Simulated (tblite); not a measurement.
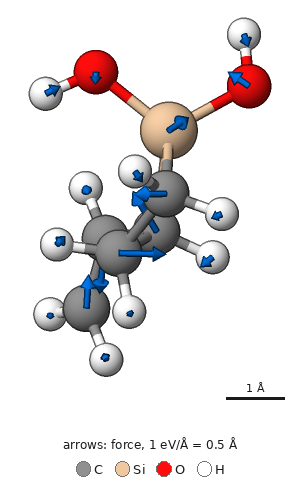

Starting geometry of C$_{5}$H$_{10}$O$_{2}$Si with the computed forces as blue arrows. A ball-and-stick model, seen from a free direction.

The calculation used GFN2-xTB geometry optimisation, gas phase (tblite). 

Q: Is this structure relaxed? If not, where do the atoms go?

A: It isn't relaxed: the largest force vector, on a C atom, is 2.24 eV/Å. The final displacements have little in common with the starting forces (cosine between the two patterns 0.16). The atom that moves furthest after the best rigid fit is an H atom (1.92 Å). By element the largest moves are H 1.92 Å, C 0.64 Å, O 0.52 Å, Si 0.16 Å. Some distances before and after: C–C 1.593 → 1.548 Å, C–Si 1.867 → 1.903 Å, C–C 1.570 → 1.546 Å, C–C 1.346 → 1.323 Å. Bond angles that change, for instance: C–C–C 95.2° → 101.0°, C–C–C 119.7° → 125.2°, C–C–H 120.6° → 115.3°. Among other motions, torsion angles change about C–C by about 80°, C–C by about 25°, C–C by about 20°. After 170 geometry steps the energy has fallen by 11.7 kcal/mol. Cost: 2.1 s on 1 thread of Arm Neoverse N1, on a shared host.
